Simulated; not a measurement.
A series of calculations on BN$_{2}$H$_{6}$OF

## 1. Relaxation

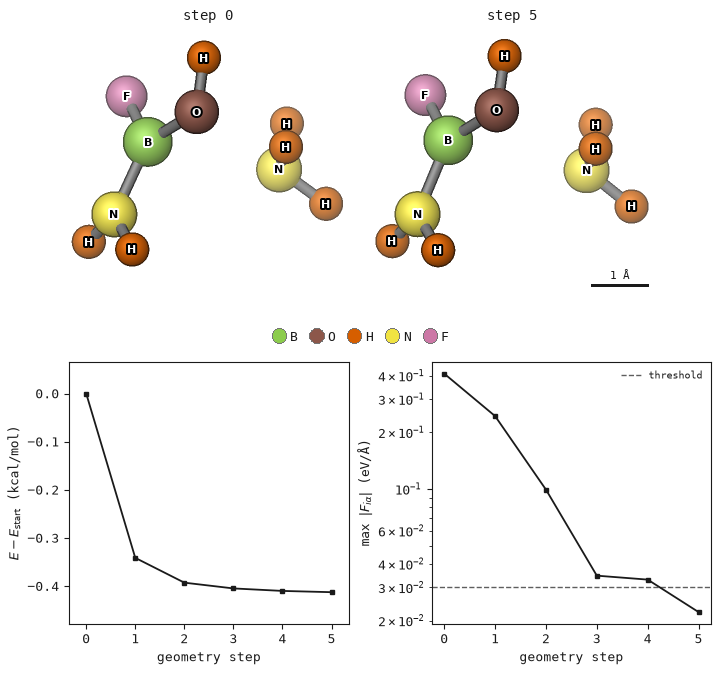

First and last geometry of a relaxation of BN₂H₆OF, with the history of the run. The picture is a ball-and-stick view, seen from a free direction.

The run was meant to prepare an end point of a later path (reaction) calculation, from a guessed geometry; whether the relaxed structure still is that end point isn't judged here.

Theory: RKS revPBE-D4/def2-SVP.

Input
```yaml
crystal:
  periodic: [false, false, false]
  atoms:
    - { symbol: B, position_ang: [0.062582, -0.2536, -0.079627] }
    - { symbol: O, position_ang: [-0.055426, -0.623011, 1.266056] }
    - { symbol: H, position_ang: [-0.99667, -0.639386, 1.515142] }
    - { symbol: "N", position_ang: [1.279494, -0.448052, -0.770454] }
    - { symbol: H, position_ang: [2.127198, -0.705585, -0.266306] }
    - { symbol: H, position_ang: [1.449417, 0.00197, -1.666547] }
    - { symbol: F, position_ang: [-1.057276, 0.158443, -0.741676] }
    - { symbol: "N", position_ang: [0.21535, 2.313561, 0.901149] }
    - { symbol: H, position_ang: [0.793839, 3.04627, 1.33997] }
    - { symbol: H, position_ang: [-0.741599, 2.703327, 0.869408] }
    - { symbol: H, position_ang: [0.164591, 1.549465, 1.609885] }
basis:
  gaussian: { orbitals: def2-SVP }
hamiltonian:
  xc: revpbe
  dispersion: d4
relax:
  f_tol: 0.03
  max_steps: 50
```

Launched with:
```bash
dft run input.yaml --threads 2 --pin off --max-ram 3072MiB --backend cpu --events-out ev --progress --plain --runs-dir out
```

Q: Did the run converge, and what did it change?

A: It converged. The largest move after the best rigid fit is that of H11, 0.11 Å. Largest moves by element: H 0.11 Å, F 0.11 Å, O 0.08 Å, B 0.08 Å, N 0.07 Å. Some distances before and after: N8–H11 1.043 → 1.030 Å, B1–O2 1.400 → 1.389 Å. Over 5 geometry steps the energy falls by 0.41 kcal/mol. The largest force component goes from 0.41 to 0.022 eV/Å. Cost: 4.1 s on 2 threads of AMD EPYC 9R45 96-Core Processor (Zen 5), with other jobs on the host, peak memory 0.17 GiB.

| step | E − E(0), kcal/mol | largest force component, eV/Å |
| --- | --- | --- |
| 0 | 0.00 | 0.4103 |
| 1 | -0.34 | 0.2441 |
| 2 | -0.39 | 0.0992 |
| 3 | -0.40 | 0.0346 |
| 4 | -0.41 | 0.0330 |
| 5 | -0.41 | 0.0222 |

Limits of the set-up: the start holds two separate molecules, 2.2 Å apart at their closest, whose relative position is a soft coordinate.

## 2. Relaxation

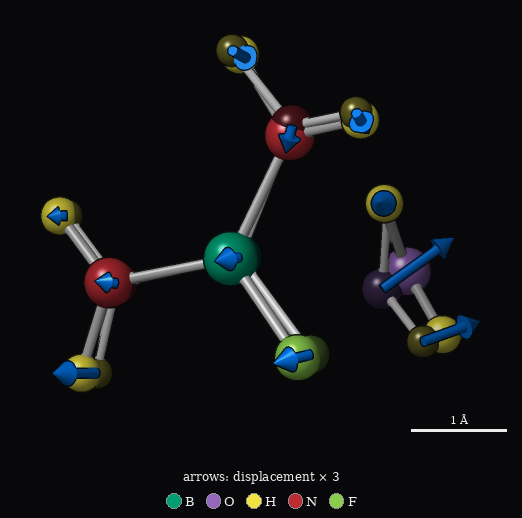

This is a relaxation of BN2H6OF. The starting structure is drawn faded, the final one solid; blue arrows show the displacements, magnified 3 times. The two geometries are superimposed by the best rigid fit.

A ball-and-stick model, seen from a free direction.

The run was meant to prepare an end point of a later path (reaction) calculation, from a guessed geometry; whether the relaxed structure still is that end point isn't judged here.

Level of theory: RKS revPBE-D4/def2-SVP.

The input:
```yaml
crystal:
  periodic: [false, false, false]
  atoms:
    - { symbol: B, position_ang: [0.136611, 0.660502, -0.259107] }
    - { symbol: O, position_ang: [-0.016298, -0.403396, 2.128858] }
    - { symbol: H, position_ang: [-0.892099, -0.580208, 1.73712] }
    - { symbol: "N", position_ang: [1.332397, 0.081686, -0.753109] }
    - { symbol: H, position_ang: [1.364044, -0.924787, -0.915533] }
    - { symbol: H, position_ang: [2.243072, 0.466274, -0.508385] }
    - { symbol: F, position_ang: [-1.057588, 0.022213, -0.460439] }
    - { symbol: "N", position_ang: [0.070396, 2.021368, 0.365755] }
    - { symbol: H, position_ang: [0.871568, 2.646145, 0.267034] }
    - { symbol: H, position_ang: [-0.813002, 2.525689, 0.269897] }
    - { symbol: H, position_ang: [0.002399, 0.587913, 2.104909] }
basis:
  gaussian: { orbitals: def2-SVP }
hamiltonian:
  xc: revpbe
  dispersion: d4
relax:
  f_tol: 0.03
  max_steps: 50
```

Launched with:
```bash
dft run input.yaml --threads 2 --pin off --max-ram 3072MiB --backend cpu --events-out ev --progress --plain --runs-dir out
```

### What happened in the run?

After 8 accepted moves (9 points after the start) the energy has fallen by 2.38 kcal/mol. Largest force component: 1.5 eV/Å at the start, 0.023 eV/Å at the end. The line search rejected the trial step at point 4 of the run, counted from 0. The largest move after the best rigid fit is that of O2, 0.33 Å. By element the largest moves are O 0.33 Å, H 0.26 Å, F 0.17 Å, B 0.12 Å, N 0.11 Å. Near-neighbour distances that change, for instance: B1–N8 1.499 → 1.441 Å, O2–H11 0.992 → 0.984 Å. Among the angles between lasting bonds that change: B1–N8–H9 118.7° → 121.4°, B1–N8–H10 116.6° → 118.8°. Cost: 6.5 s on 2 threads of AMD EPYC 9R45 96-Core Processor (Zen 5), with other jobs on the host, peak memory 0.17 GiB.

Limits of the set-up: the start holds two separate molecules, 2.3 Å apart at their closest, whose relative position is a soft coordinate.

## 3. Path

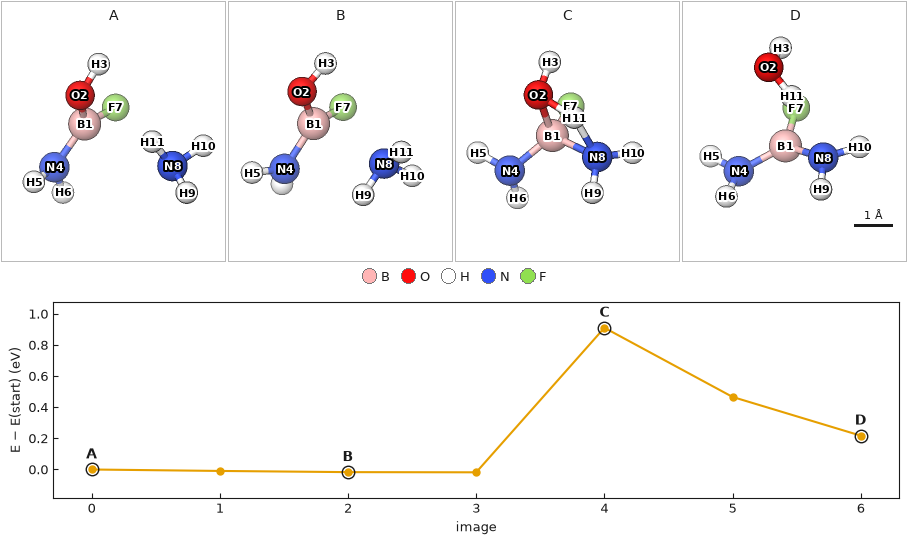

NEB run on BN₂H₆OF, made up at the start of BNH$_{3}$OF and NH3. Images are numbered from 0 (start) to 6 (end). Frames A to D are images 0, 2, 4, 6. The picture is a ball-and-stick view, seen at a tilt.

These are results of an electronic-structure code, RKS revPBE-D4/def2-SVP, not measurements. Run with 5 movable images; climbing image; force threshold 0.05 eV/Å; iteration limit 60; starting path through a guess of the saddle point.

What happens along the path, and what is the barrier?

Breaking: B1–O2 (1.39 → 1.65 at the top → 2.93 Å), N8–H11 (1.03 → 1.39 at the top → 2.07 Å). Forming: B1–N8 (2.89 → 1.58 at the top → 1.44 Å), O2–H11 (2.39 → 1.18 at the top → 0.98 Å). The energy climbs by 0.91 eV to image 4 and then falls by 0.69 eV, so the end point sits at +0.22 eV. Image 3 lies below both ends, at −0.02 eV, which points to an intermediate minimum that so few images don't resolve. The band converged in 22 iterations, with a climbing image at the top. At the top, the vibrational analysis gives one imaginary mode (967i cm⁻¹), as a transition state must have.

Limits of the set-up: the start holds two separate molecules, 2.4 Å apart at their closest, whose relative position is a soft coordinate.

Cost: 62 s on 2 threads of AMD EPYC 9R45 96-Core Processor (Zen 5), on a shared host, peak memory 0.15 GiB.
